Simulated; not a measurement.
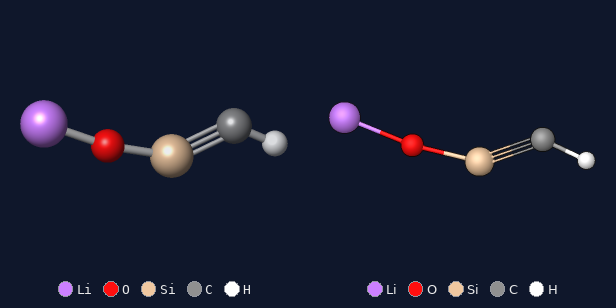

The picture comes from a calculation with the program.

Two views of one molecule.

Count the atoms of each element.

Answer. CHLiOSi, 5 atoms: 1 carbon, 1 hydrogen, 1 lithium, 1 oxygen and 1 silicon.

Count the bonded pairs by element.

Answer. 1 Li–O, 1 O–Si, 1 C–Si, 1 C–H.

Name functional groups in it.

Answer. Among them: Si–O bond.

Give a SMILES string for it.

Answer. [Li][O][Si]#C

How many sets of symmetry-equivalent atoms are there?

Answer. 5: 1 Li, 1 O, 1 Si, 1 C, 1 H.

Time and hardware: the PBE0-D4/def2-TZVP relaxation behind this (5 atoms in its input) needed 29 s (wall time) on 2 threads of Arm Neoverse V1. The host was shared, and the program was a development build.
